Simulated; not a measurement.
# Mo/GaN/TaN: conductance against the thickness of the layer, part 6 of 10

Aim: the conductance of Mo/GaN/TaN junctions as the barrier thickens. The lower electrode is Mo bcc(001), the upper one TaN rock salt(001); the barrier is GaN zinc blende(001) (Ga and Ga faces). In the first transport cell, after relaxation, the nearest pair of electrode and barrier is Mo–Ga at 2.81 Å, at a slant, at the lower face and Ta–Ga at 2.73 Å, at a slant, at the upper one. All share a net of side 3.217 Å, which strains the lower electrode by +2.1 %, the upper one by +2.9 % and the barrier by +0.0 %, against typed lattice constants near PBE's. The first steps treat the bulk electrodes alone.

PBE DFT, plane waves, PAW files (the session's first sound run).

So far, transmission at the Fermi level (a spin, zone mean): step 5 (the open system: T(E)) 0.00105; step 6 (40 atoms, atomic planes in the barrier 5, gap between the …) 0.0345. Also channels of the lower lead: step 5 1.7.

### Step 7. Conductance, atomic planes in the barrier 7, gap between the electrodes 11.2 Å

Level of this step: PBE DFT, plane waves, PAW files; ballistic transmission by layer matching between semi-infinite leads.

System of this step: Mo/GaN/TaN. The cell holds 42 atoms: 11 Mo, 4 Ga, 15 N and 12 Ta. Its edges and angles: a = 3.217 Å, b = 3.217 Å, c = 64.702 Å, α = 90.0°, β = 90.0°, γ = 90.0°. Regions: left electrode, 11 atoms (11 Mo); barrier, 7 atoms (4 Ga and 3 N); right electrode, 24 atoms (12 N and 12 Ta). Vacuum lies along c.

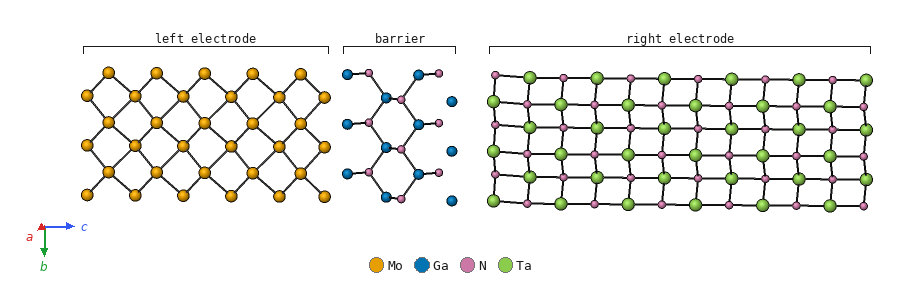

The cell of this step (molybdenum orange, gallium blue, nitrogen pink, tantalum green). Bonds to atoms that aren't drawn are left out. 1×3×1 cells are drawn.

Barrier layers are added or taken out in the middle, and the relaxed faces stay.

Input file input.yaml:

```yaml
crystal:
  lattice:
    - [3.217, 0.0, 0.0]
    - [0.0, 3.217, 0.0]
    - [0.0, 0.0, 64.7019349236]
  atoms:
    - { symbol: Mo, position: [0.03145481, 0.67857205, 0.1081884183] }
    - { symbol: Mo, position: [0.53145481, 0.17857205, 0.1323237373] }
    - { symbol: Mo, position: [0.03145481, 0.67857205, 0.1564590563] }
    - { symbol: Mo, position: [0.53145481, 0.17857205, 0.1805943753] }
    - { symbol: Mo, position: [0.03145481, 0.67857205, 0.2047296942] }
    - { symbol: Mo, position: [0.53145481, 0.17857205, 0.2288650132] }
    - { symbol: Mo, position: [0.03145481, 0.67857205, 0.2530003322] }
    - { symbol: Mo, position: [0.53145481, 0.17857205, 0.2771356512] }
    - { symbol: Mo, position: [0.03145481, 0.67857205, 0.3012709702] }
    - { symbol: Mo, position: [0.53145481, 0.17857205, 0.3254062892] }
    - { symbol: Mo, position: [0.03154349, 0.67832589, 0.346659797] }
    - { symbol: Ga, position: [0.53188234, 0.17795848, 0.3722772706] }
    - { symbol: "N", position: [0.03199695, 0.17731485, 0.3911463933] }
    - { symbol: Ga, position: [0.03226836, 0.67726766, 0.4086552695] }
    - { symbol: "N", position: [0.53261228, 0.67650631, 0.4263192423] }
    - { symbol: Ga, position: [0.52906163, 0.17636645, 0.4438340248] }
    - { symbol: "N", position: [0.0341895, 0.17582422, 0.4615567078] }
    - { symbol: Ga, position: [0.96025855, 0.67505346, 0.4795051518] }
    - { symbol: "N", position: [0.23891474, 0.18617268, 0.5193883537] }
    - { symbol: Ta, position: [0.73660487, 0.68515706, 0.5201965835] }
    - { symbol: "N", position: [0.67818251, 0.73889152, 0.5538020801] }
    - { symbol: Ta, position: [0.17818251, 0.23889152, 0.5538020801] }
    - { symbol: "N", position: [0.17818251, 0.23889152, 0.5876030302] }
    - { symbol: Ta, position: [0.67818251, 0.73889152, 0.5876030302] }
    - { symbol: "N", position: [0.67818251, 0.73889152, 0.6214039804] }
    - { symbol: Ta, position: [0.17818251, 0.23889152, 0.6214039804] }
    - { symbol: "N", position: [0.17818251, 0.23889152, 0.6552049306] }
    - { symbol: Ta, position: [0.67818251, 0.73889152, 0.6552049306] }
    - { symbol: "N", position: [0.67818251, 0.73889152, 0.6890058807] }
    - { symbol: Ta, position: [0.17818251, 0.23889152, 0.6890058807] }
    - { symbol: "N", position: [0.17818251, 0.23889152, 0.7228068309] }
    - { symbol: Ta, position: [0.67818251, 0.73889152, 0.7228068309] }
    - { symbol: "N", position: [0.67818251, 0.73889152, 0.7566077811] }
    - { symbol: Ta, position: [0.17818251, 0.23889152, 0.7566077811] }
    - { symbol: "N", position: [0.17818251, 0.23889152, 0.7904087312] }
    - { symbol: Ta, position: [0.67818251, 0.73889152, 0.7904087312] }
    - { symbol: "N", position: [0.67818251, 0.73889152, 0.8242096814] }
    - { symbol: Ta, position: [0.17818251, 0.23889152, 0.8242096814] }
    - { symbol: "N", position: [0.17818251, 0.23889152, 0.8580106315] }
    - { symbol: Ta, position: [0.67818251, 0.73889152, 0.8580106315] }
    - { symbol: "N", position: [0.67818251, 0.73889152, 0.8918115817] }
    - { symbol: Ta, position: [0.17818251, 0.23889152, 0.8918115817] }
kpoints:
  mp_grid: { grid: [8, 8, 1] }
scf:
  occupations: { method: fermi_dirac, width: 0.1 }
  max_iter: 150
hamiltonian:
  xc: pbe
output:
  transmission:
    kmesh: [26, 26]
    e_range: [-0.26, 0.27]
    de: 0.0375
    leads: [[4, 5], [30, 32]]
```

Command:

```bash
dft run input.yaml --threads 8 --pin off --max-ram 24576MiB --backend cpu --events-out ev --progress --plain --runs-dir out
```

Numbers of over 12 decimals in the logs are rounded to 6 here.

Output:

```text
[...]
Crystal: 42 atoms, lattice volume = 669.606 Å³
Basis set: ecut = 420 eV, 13097 PW (Γ)
Bands: 263, of which v1, the nominal top of the filled ones, is band 219 counted from 1 (218 counted from 0)
Symmetry: 1 space group operations
[...]
k-points: 34 of 64 (time reversal used)
[...]
SCF iter   1: F=—  HF=-194611.827590 eV  |F-HF|=—  |Δ(HF+E_count)|=         —  Δρ=8.00e-3  dr2=5.29e1  ethr=1.77e-3  ⟨swp⟩=7.5  Hψ=40051  notcnv=0
[...]
SCF iter  10: F=-194611.641421 eV  HF=-194611.641421 eV  |F-HF|=1.61e-8  |Δ(HF+E_count)|=   1.33e-8  Δρ=1.17e-6  dr2=2.53e-8  ethr=2.29e-11  ⟨swp⟩=8.0  Hψ=23915  notcnv=0
SCF 1 converged in 10 iterations: F = -194611.641421 eV  dr2 = 2.53e-8
[...]
transmission: 2108 of 21080 steps passed
transmission: 4216 of 21080 steps passed
[...]
transmission: 21080 of 21080 steps passed
SCF converged after 10 iterations
Free energy (F): -194611.641421 eV
[...]
Internal energy: -194610.893189 eV  (E = F + TS)
E sigma→0 (E₀):  -194611.267305 eV
Entropy (-TS):   -0.748233 eV (-17.815 meV/atom)
Fermi energy:    14.251207 eV
[...]
--- Band table (eV; the first three rows and the last of 34) ---
  k-point 0: bands = [... 215 lower, 13.2101, 13.2126, 13.3223, 13.4667, 13.4678, 13.4887, 13.5658, 13.7337, ... 40 higher]
  k-point 1: bands = [... 215 lower, 13.1426, 13.3871, 13.4287, 13.4579, 13.5153, 13.6630, 13.6867, 13.7549, ... 40 higher]
  k-point 2: bands = [... 215 lower, 13.5603, 13.5858, 13.7460, 13.7707, 13.8259, 13.9408, 14.0268, 14.1348, ... 40 higher]
  k-point 33: bands = [... 215 lower, 14.4832, 14.7209, 14.7868, 15.0923, 15.1517, 15.2161, 15.5481, 15.5946, ... 40 higher]
--- Transmission ---
  basis      : 89 plane waves across, 62 finite elements along
  points     : 340, standing for a mesh of 26 x 26
[...]
filled         : 24.1 meV under the level at which it is neutral
    channels       : 1.665680e0 a spin
[...]
slowest decay  : 0.0306 /Å at (-0.3846, 0.3846)
[...]
filled         : 4.6 meV under the level at which it is neutral
    channels       : 2.079882e0 a spin
[...]
slowest decay  : 0.0247 /Å at (-0.3077, 0.1154)
  junction   : crystal 0 to crystal 1, 14.73 to 44.98 Å
    transmission   : 5.563607e-3 a spin
[...]
resistance     : 2.4796e-1 Ω µm² beyond half of each lead's own
```

Elapsed: 13 min, on 8 threads of Arm Neoverse V1, shared host; peak memory 8.6 GiB.

This step gave:

* free energy: -194611.6414 eV
* Fermi energy: 14.25 eV
* transmission at the Fermi level (a spin, zone mean): 0.005564
* channels of the lower lead: 1.666
* potential step in the upper lead: 8.4 meV
* junction conductance: 4.02e12 S/m²
* error estimates by source, in the log's order: 0.7, 0.9, 26.8, 53.6, 3.4 %
* resistance-area product beyond the leads: 0.2480 Ω um²

One spin. Transmission, zone mean against energy, zero at the Fermi level:

| energy (eV) | transmission, zone mean |
| --- | --- |
| -0.260 | 0.00595 |
| -0.223 | 0.00603 |
| -0.185 | 0.00770 |
| -0.147 | 0.00673 |
| -0.110 | 0.00683 |
| -0.072 | 0.00717 |
| -0.035 | 0.00506 |
| 0.003 | 0.00556 |
| 0.040 | 0.00484 |
| 0.077 | 0.00493 |
| 0.115 | 0.00501 |
| 0.152 | 0.00557 |
| 0.190 | 0.00494 |
| 0.228 | 0.00465 |
| 0.265 | 0.00427 |

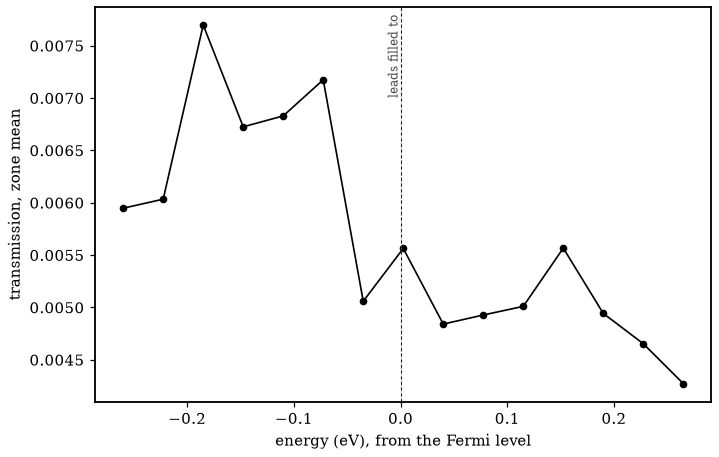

Transmission, zone mean against energy.

One spin. Table of open channels, zone mean by energy, zero at the Fermi level:

| energy (eV) | lower lead | upper lead |
| --- | --- | --- |
| -0.260 | 1.62 | 1.85 |
| -0.223 | 1.61 | 1.90 |
| -0.185 | 1.62 | 1.99 |
| -0.147 | 1.63 | 1.95 |
| -0.110 | 1.61 | 1.98 |
| -0.072 | 1.62 | 1.95 |
| -0.035 | 1.61 | 1.97 |
| 0.003 | 1.67 | 2.08 |
| 0.040 | 1.67 | 2.01 |
| 0.077 | 1.72 | 2.07 |
| 0.115 | 1.78 | 2.09 |
| 0.152 | 1.89 | 2.12 |
| 0.190 | 1.93 | 2.16 |
| 0.228 | 1.97 | 2.15 |
| 0.265 | 2.04 | 2.10 |

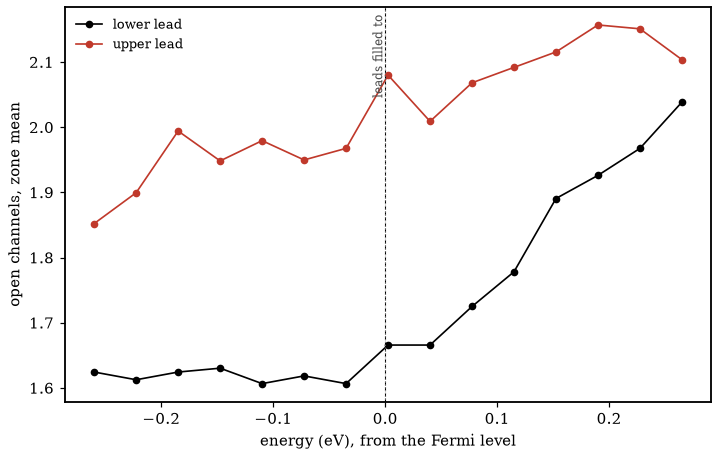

Open channels, zone mean against energy.

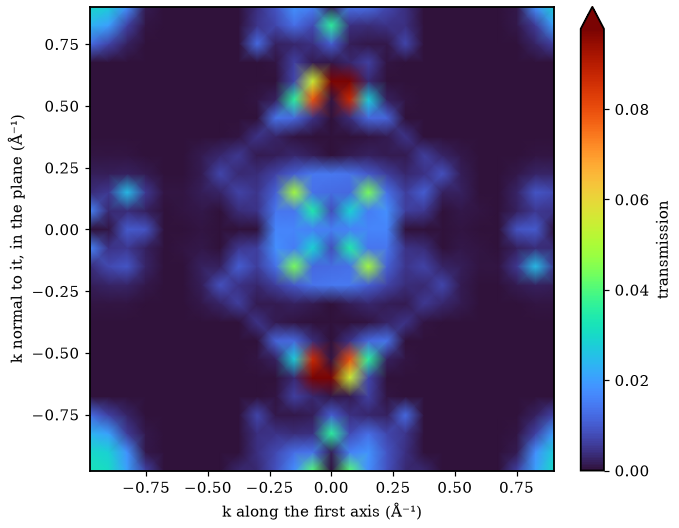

Transmission over k1 and k2. At 0.0025 eV from the Fermi level.

G = 4.0e12 S/m² (1/G = 0.249 Ω µm²), 0.16 times the step before of this kind. The largest error estimate is 54 %, from the leads' potential steps. In the worse lead the potential repeats within 53 meV, which the program flags as too much for a lead, so G carries that doubt.

### Step 8. Conductance, 44 atoms

System of this step: Mo/GaN/TaN. The cell holds 44 atoms: 11 Mo, 5 Ga, 16 N and 12 Ta. Its edges and angles: a = 3.217 Å, b = 3.217 Å, c = 66.976 Å, α = 90.0°, β = 90.0°, γ = 90.0°. Regions: left electrode, 11 atoms (11 Mo); barrier, 9 atoms (5 Ga and 4 N); right electrode, 24 atoms (12 N and 12 Ta). Vacuum lies along c.

Barrier layers are added or taken out in the middle, and the relaxed faces stay.

Input file input.yaml:

```yaml
crystal:
  lattice:
    - [3.217, 0.0, 0.0]
    - [0.0, 3.217, 0.0]
    - [0.0, 0.0, 66.9758733452]
  atoms:
    - { symbol: Mo, position: [0.03145481, 0.67857205, 0.1045152478] }
    - { symbol: Mo, position: [0.53145481, 0.17857205, 0.127831134] }
    - { symbol: Mo, position: [0.03145481, 0.67857205, 0.1511470201] }
    - { symbol: Mo, position: [0.53145481, 0.17857205, 0.1744629063] }
    - { symbol: Mo, position: [0.03145481, 0.67857205, 0.1977787925] }
    - { symbol: Mo, position: [0.53145481, 0.17857205, 0.2210946786] }
    - { symbol: Mo, position: [0.03145481, 0.67857205, 0.2444105648] }
    - { symbol: Mo, position: [0.53145481, 0.17857205, 0.2677264509] }
    - { symbol: Mo, position: [0.03145481, 0.67857205, 0.2910423371] }
    - { symbol: Mo, position: [0.53145481, 0.17857205, 0.3143582233] }
    - { symbol: Mo, position: [0.03154349, 0.67832589, 0.3348901404] }
    - { symbol: Ga, position: [0.53188234, 0.17795848, 0.3596378596] }
    - { symbol: "N", position: [0.03199695, 0.17731485, 0.3778663453] }
    - { symbol: Ga, position: [0.03226836, 0.67726766, 0.394780767] }
    - { symbol: "N", position: [0.53236156, 0.67692438, 0.4118450197] }
    - { symbol: Ga, position: [0.53227641, 0.17684642, 0.4287726012] }
    - { symbol: "N", position: [0.03261228, 0.17650631, 0.445796625] }
    - { symbol: Ga, position: [0.02906163, 0.67636645, 0.4627167525] }
    - { symbol: "N", position: [0.5341895, 0.67582422, 0.479837722] }
    - { symbol: Ga, position: [0.46025855, 0.17505346, 0.4971767875] }
    - { symbol: "N", position: [0.73891474, 0.68617268, 0.5357058907] }
    - { symbol: Ta, position: [0.23660487, 0.18515706, 0.5364866797] }
    - { symbol: "N", position: [0.17818251, 0.23889152, 0.5689512158] }
    - { symbol: Ta, position: [0.67818251, 0.73889152, 0.5689512158] }
    - { symbol: "N", position: [0.67818251, 0.73889152, 0.6016045694] }
    - { symbol: Ta, position: [0.17818251, 0.23889152, 0.6016045694] }
    - { symbol: "N", position: [0.17818251, 0.23889152, 0.6342579231] }
    - { symbol: Ta, position: [0.67818251, 0.73889152, 0.6342579231] }
    - { symbol: "N", position: [0.67818251, 0.73889152, 0.6669112767] }
    - { symbol: Ta, position: [0.17818251, 0.23889152, 0.6669112767] }
    - { symbol: "N", position: [0.17818251, 0.23889152, 0.6995646303] }
    - { symbol: Ta, position: [0.67818251, 0.73889152, 0.6995646303] }
    - { symbol: "N", position: [0.67818251, 0.73889152, 0.732217984] }
    - { symbol: Ta, position: [0.17818251, 0.23889152, 0.732217984] }
    - { symbol: "N", position: [0.17818251, 0.23889152, 0.7648713376] }
    - { symbol: Ta, position: [0.67818251, 0.73889152, 0.7648713376] }
    - { symbol: "N", position: [0.67818251, 0.73889152, 0.7975246913] }
    - { symbol: Ta, position: [0.17818251, 0.23889152, 0.7975246913] }
    - { symbol: "N", position: [0.17818251, 0.23889152, 0.8301780449] }
    - { symbol: Ta, position: [0.67818251, 0.73889152, 0.8301780449] }
    - { symbol: "N", position: [0.67818251, 0.73889152, 0.8628313985] }
    - { symbol: Ta, position: [0.17818251, 0.23889152, 0.8628313985] }
    - { symbol: "N", position: [0.17818251, 0.23889152, 0.8954847522] }
    - { symbol: Ta, position: [0.67818251, 0.73889152, 0.8954847522] }
kpoints:
  mp_grid: { grid: [8, 8, 1] }
scf:
  occupations: { method: fermi_dirac, width: 0.1 }
  max_iter: 150
hamiltonian:
  xc: pbe
output:
  transmission:
    kmesh: [26, 26]
    e_range: [-0.26, 0.27]
    de: 0.0375
    leads: [[4, 5], [32, 34]]
```

Output:

```text
[...]
Crystal: 44 atoms, lattice volume = 693.139 Å³
Basis set: ecut = 420 eV, 13551 PW (Γ)
Bands: 273, of which v1, the nominal top of the filled ones, is band 228 counted from 1 (227 counted from 0)
Symmetry: 1 space group operations
[...]
k-points: 34 of 64 (time reversal used)
[...]
channels       : 1.665680e0 a spin
[...]
slowest decay  : 0.0306 /Å at (0.3846, 0.3846)
[...]
filled         : 4.2 meV under the level at which it is neutral
    channels       : 2.079882e0 a spin
[...]
slowest decay  : 0.0247 /Å at (0.3077, 0.1154)
  junction   : crystal 0 to crystal 1, 14.73 to 47.25 Å
    transmission   : 1.132558e-3 a spin
[...]
resistance     : 1.1532e0 Ω µm² beyond half of each lead's own
[key lines of the parts left out:]
SCF converged after 11 iterations
Free energy (F): -198779.549374 eV
Fermi energy:    14.125042 eV
```

Wall time 14 min (8 threads); peak memory 9.2 GiB; 86 min of CPU time.

G = 8.7e11 S/m² (1/G = 1.15 Ω µm²), 0.22 times the step before of this kind. The largest error estimate is 61 %, from the leads' potential steps. In the worse lead the potential repeats within 53 meV, which the program flags as too much for a lead, so G carries that doubt.

(Continued in part 7 of 10.)

[Logs are printed without paths, hosts, clocks, repeated set-up lines and the standing remarks that a program may print on its own settings, such as how far it seeks lower states.]

[Hosts, paths, dates, database ids (printed as entryN), source tags and the programs' standing remarks are cut or masked in the printed files.]
